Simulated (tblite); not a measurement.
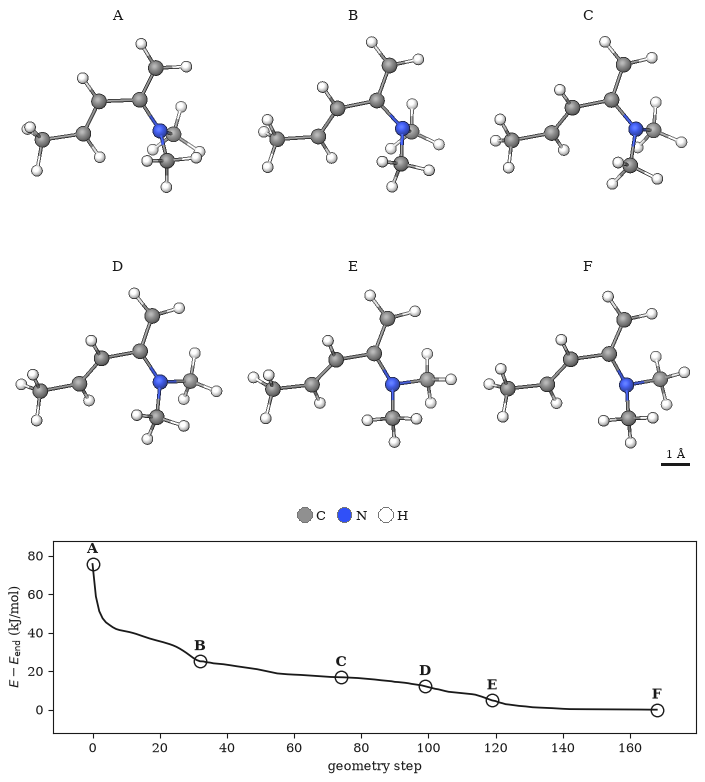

Frames of a relaxation of C7H13N, marked on the history of the run. A ball-and-stick model, seen at a tilt.

The calculation used tblite, GFN2-xTB geometry optimisation, gas phase. 

What happens along the run?

Answer. After 168 geometry steps the energy has fallen by 75.7 kJ/mol. The atom that moves furthest after the best rigid fit is an H atom (1.63 Å). Largest moves by element: H 1.63 Å, C 0.73 Å, N 0.31 Å. Some distances before and after: C–H 1.126 → 1.086 Å, C–H 1.104 → 1.074 Å, C–N 1.415 → 1.398 Å, C–C 1.324 → 1.339 Å. Bond angles that change, for instance: C–C–C 115.2° → 124.8°, C–C–H 122.6° → 115.3°, C–N–C 118.9° → 112.2°. Among other motions, groups turn about C–C by about 40°, C–C by about 25°. From step 0 to 32: an H atom moves most (0.49 Å), energy −50.5 kJ/mol. From step 32 to 74: H atoms move most (0.54 Å), energy −8.28 kJ/mol. From step 74 to 99: an H atom moves most (0.58 Å), energy −4.67 kJ/mol. From step 99 to 119: an H atom moves most (0.51 Å), energy −7.39 kJ/mol. From step 119 to 168: H atoms move most (0.32 Å), energy −4.80 kJ/mol.

Time and hardware: the GFN2-xTB geometry optimisation behind this (21 atoms in its input) took 0.95 s on one thread of Arm Neoverse V2, with a peak memory of 0.18 GiB. The host was shared with other jobs, which can slow a run.
